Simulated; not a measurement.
## Mg4ClO4: single-point calculation (part 1 of 3)

- system: Mg4ClO4 (slab, 9 atoms in the cell)
- method: DFT PBE+D3(BJ), scalar-relativistic, plane waves, PAW, PAW set soft_1, spin-polarised

Figures and captions count atoms from 1; the log counts them from 0 in places.

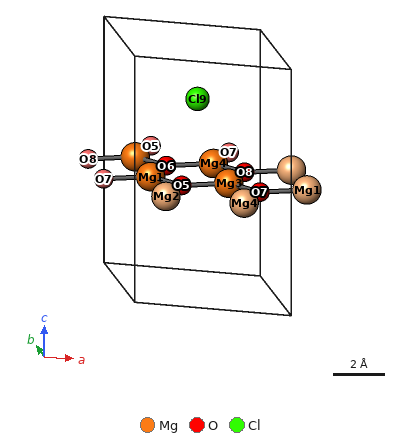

Fig. 1: The input geometry (ball-and-stick view of the cell of the calculation, with the vacuum cut short, seen slightly off an axis; neighbours outside the cell are drawn fainter; atoms are numbered from 1 in the order of the input). An atom can appear more than once, as a periodic image.

### Input file
```yaml
crystal:
  lattice:
    - [6.5890341947, 0.0, 0.0]
    - [-3.2945170974, 5.7062709991, 0.0]
    - [0.0, 0.0, 17.4]
  atoms:
    - { symbol: Mg, position: [0.1666666667, 0.3333333333, 0.2298850575] }
    - { symbol: Mg, position: [0.1666666667, 0.8333333333, 0.2298850575] }
    - { symbol: Mg, position: [0.6666666667, 0.3333333333, 0.2298850575] }
    - { symbol: Mg, position: [0.6666666667, 0.8333333333, 0.2298850575] }
    - { symbol: O, position: [0.3333333333, 0.1666666667, 0.2298850575] }
    - { symbol: O, position: [0.3333333333, 0.6666666667, 0.2298850575] }
    - { symbol: O, position: [0.8333333333, 0.1666666667, 0.2298850575] }
    - { symbol: O, position: [0.8333333333, 0.6666666667, 0.2298850575] }
    - { symbol: Cl, position: [0.5, 0.5, 0.408045977], spin: 1.0 }
basis:
  ecutwfc: 420
kpoints:
  mp_grid: { grid: [6, 6, 1] }
hamiltonian:
  xc: pbe
  pseudopotentials: { kind: paw, paw: { folder: soft_1 } }
  dispersion: d3bj
scf:
  occupations: { method: gaussian, width: 0.05 }
output:
  forces: true
  eigenvalues: true
  populations: true
magnetization:
  spin_polarized: true
efield:
  axis: 3
  dipole_correction: true
  ramp_width: 0.04
```

Run as:
```bash
dft run input.yaml --threads 1 --pin off --max-ram 3072MiB --backend cpu --events-out ev --progress --plain --runs-dir out
```

### What the program printed
```
Engine: dft, x86_64-unknown-linux-gnu
Pseudopotentials: kind: paw
Pseudopotential: Mg, paw, valence charge 10, recommended cutoff 420 eV (normal), [file]
Pseudopotential: O, paw, valence charge 6, recommended cutoff 420 eV (normal), [file]
Pseudopotential: Cl, paw, valence charge 7, recommended cutoff 420 eV (normal), [file]
Functional definition: PBE
  parameter kappa = 0.804
  parameter beta = 0.06672455060314922
  exchange = pbe_x(kappa = kappa, mu = beta*pi^2/3)
  correlation = pbe_c(beta = beta)
Crystal: 9 atoms, lattice volume = 654.219 Å³
Basis set: ecut = 420 eV, 12611 PW (Γ), exchange–correlation on 90×90×240 points (8 copies of the dense FFT grid, shifted against one another)
Bands: 45, of which v1, the nominal top of the filled ones, is band 36 counted from 1 (35 counted from 0)
Symmetry: 6 space group operations
k-points: 7 of 36 (time reversal used)
Non-local potential: Mg, projectors of the file, l = 0: 3, l = 1: 2, l = 2: 1
Non-local potential: O, projectors of the file, l = 0: 2, l = 1: 2, l = 2: 1
Non-local potential: Cl, projectors of the file, l = 0: 2, l = 1: 2, l = 2: 1
PAW form: soft (Blöchl's): semilocal exchange-correlation on the pseudo side does not see the compensation charge
PAW one-centre angular grid: Mg, 110 points (default); XC on 64 Gauss nodes
PAW one-centre angular grid: O, 110 points (default); XC on 64 Gauss nodes
PAW one-centre angular grid: Cl, 110 points (default); XC on 64 Gauss nodes
Starting moments: Σ|m| = 1 μB on 1 of 9 sites
Initial wavefunctions: pseudopotential atomic-orbital guess
Functional: x = pbe(κ = 0.804, μ = 0.2195149727645171), c = pbe(β = 0.06672455060314922)
```

A run of the PBE+D3(BJ) single point behind this (9 atoms in its input) needed 50 s of wall time on one thread of Intel Xeon Platinum 8488C (Sapphire Rapids), with a peak memory of 0.92 GiB. The host was shared, so the time is rough. The program was a development build.
